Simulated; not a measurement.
**Ligand exchange: Sn(CH3)3Br + BClF2 → Sn(CH3)3Cl + BBrF2**

Gas-phase species: Sn(CH3)3Br (trimethyltin bromide), singlet; BClF2 (chlorodifluoroborane) `FB(F)Cl`, singlet; Sn(CH3)3Cl, singlet; BBrF2 `FB(F)Br`, singlet. The partners trade Br for Cl: Sn–Br and B–Cl bonds give way to Sn–Cl and B–Br.

Shapes, held fixed at every level: PBE0-D4/def2-TZVP. Programs: an electronic-structure code. The zero-point and thermal change to 298 K, harmonic and unscaled (PBE0-D4/def2-TZVP), is -0.7 kJ/mol.

| level | kind | ΔH(298 K) (kJ/mol) | less CCSD(T)/def2-TZVPP |
| --- | --- | --- | --- |
| HF/def2-SVP | Hartree–Fock | +29.8 | +5.1 |
| HF/def2-TZVPP | Hartree–Fock | +29.2 | +4.5 |
| PBE-D4/def2-TZVPP | GGA | +24.0 | -0.7 |
| B3LYP-D4/def2-TZVPP | global hybrid | +25.1 | +0.4 |
| PBE0-D4/def2-TZVPP | global hybrid | +26.1 | +1.4 |
| B2PLYP/def2-TZVPP | double hybrid | +25.3 | +0.6 |
| CCSD(T)/def2-TZVPP | coupled cluster or CI | +24.7 | 0.0 |

The highest level, CCSD(T)/def2-TZVPP, gives ΔH(298 K) = +24.7 kJ/mol; the levels span +24.0 to +29.8. The column of differences is taken from that level and isn't an error. No measured value is set beside it here. For atoms past krypton def2 sets carry core potentials with scalar relativity. Relativity is left out for Br. Outer-core shells of Br, Sn are correlated, in sets that cover them unevenly.

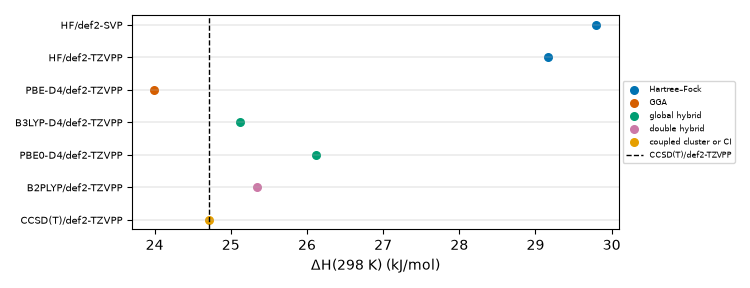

The values of the table, level by level.

Run times: 28 timed runs behind this (inputs of 4 to 14 atoms) took 0.55 s to 3 min of wall time each (median 6.3 s), on 2 to 4 threads of AMD EPYC 7R13 or Arm Neoverse N1 (where recorded), plus one NVIDIA H100 GPU for 14 of the runs. Some hosts and some GPUs were shared, and the program was a development build.
